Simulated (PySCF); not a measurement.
**Run report: In, atomic calculation**

- system: In, configuration 1s2 2s2 2p6 3s2 3p6 3d10 4s2 4p6 4d10 5s1 5p1 5d1, multiplicity 4.
- method: unrestricted wB97M-V, x2c-QZVPPall plus 1 even-tempered diffuse shell per l, spin-free X2C-1e, Gaussian nucleus (PySCF)

### Input file
```python
from pyscf import gto, scf, dft, mp, cc
import basis_set_exchange as bse
mol = gto.M(atom="In 0 0 0", charge=0, spin=3, symmetry="D2h",
            basis=gto.basis.parse(bse.get_basis("x2c-QZVPPall", elements=["In"], fmt="nwchem", augment_diffuse=1)),
            nucmod="G")
mf = dft.UKS(mol, xc="WB97M_V").sfx2c1e()
mf.irrep_nelec = {'Ag': (9, 8), 'B1g': (2, 2), 'B2g': (3, 2), 'B3g': (2, 2), 'B1u': (3, 3), 'B2u': (4, 3), 'B3u': (3, 3)}
mf.kernel()
```

The script is an equivalent of what the driver set up; the driver started from orbitals of its own, so the log can be shorter than this script's would be, and it computed the properties (radii, ⟨L²⟩, response) afterwards. It held the occupations shell by shell, which the script's counts by irreducible representation don't always enforce.

### Log (extracts)
```
damping factor = 0
level_shift factor = 0
DIIS = <class 'pyscf.scf.diis.CDIIS'>
diis_start_cycle = 1
diis_space = 10
diis_damp = 0
SCF conv_tol = 1e-09
SCF conv_tol_grad = None
number electrons alpha = 26  beta = 23
XC functionals = WB97M_V
    N. Mardirossian and M. Head-Gordon.,  J. Chem. Phys. 144, 214110 (2016)
NLC functional = WB97M_V
cycle= 1 E= -5880.24652713559  delta_E= -0.0145  |g|= 0.0345  |ddm|= 0.316
cycle= 2 E= -5880.24684897987  delta_E= -0.000322  |g|= 0.0193  |ddm|= 0.0582
cycle= 3 E= -5880.24689373566  delta_E= -4.48e-05  |g|= 0.00531  |ddm|= 0.009
cycle= 4 E= -5880.24690309357  delta_E= -9.36e-06  |g|= 0.000865  |ddm|= 0.00835
cycle= 5 E= -5880.24690361589  delta_E= -5.22e-07  |g|= 0.000182  |ddm|= 0.0017
cycle= 6 E= -5880.24690365188  delta_E= -3.6e-08  |g|= 3.85e-05  |ddm|= 0.00044
cycle= 7 E= -5880.24690365355  delta_E= -1.67e-09  |g|= 3.24e-06  |ddm|= 0.000101
cycle= 8 E= -5880.24690365356  delta_E= -1.64e-11  |g|= 3.35e-07  |ddm|= 1.24e-05
converged SCF energy = -5880.24690365356  <S^2> = 3.7508683  2S+1 = 4.0004341
```

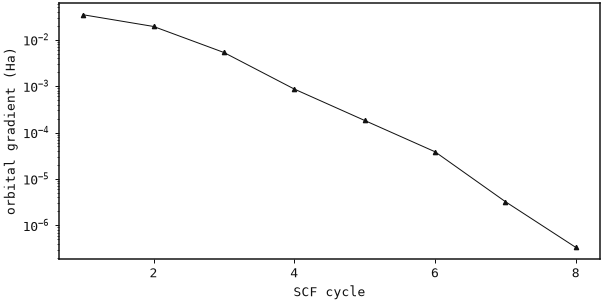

Fig. 1: Convergence: orbital gradient against the SCF cycle. The residual falls at every step. It goes from 0.035 to 3.4×10⁻⁷ in 8 steps.

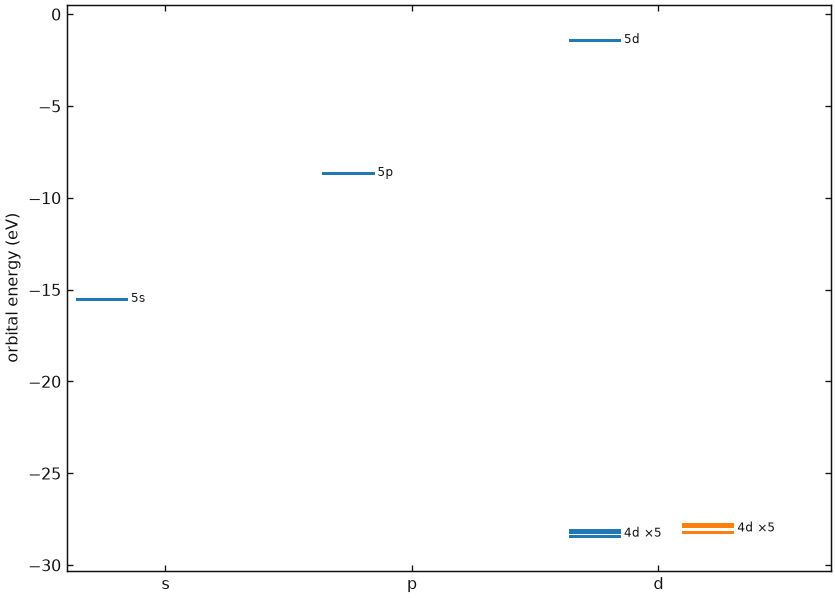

Fig. 2: Orbital energies of the mean field, from the top down to −28.4 eV, by angular momentum, α spin at the left of each column and β at the right; ×n counts the orbitals under one label. Empty levels that the record names by l alone aren't drawn. The highest filled orbital is 5d α at −1.38 eV, the lowest empty one s β at −6.80 eV.

### Results in brief

- outcome: converged
- total energy: −5880.2469 hartree
- ⟨S²⟩: 3.751
- ⟨L²⟩: 8.01
- SCF iterations: 8
- hardware: 1 CPU thread, shared host
- CPU time: 10 s (integrals apart)

### Remarks

The driver held the occupations shell by shell, and empty p levels lie below the filled 5d. This is not the ground configuration of the species. ⟨L²⟩ departs from that of the intended term, so the determinant mixes terms.
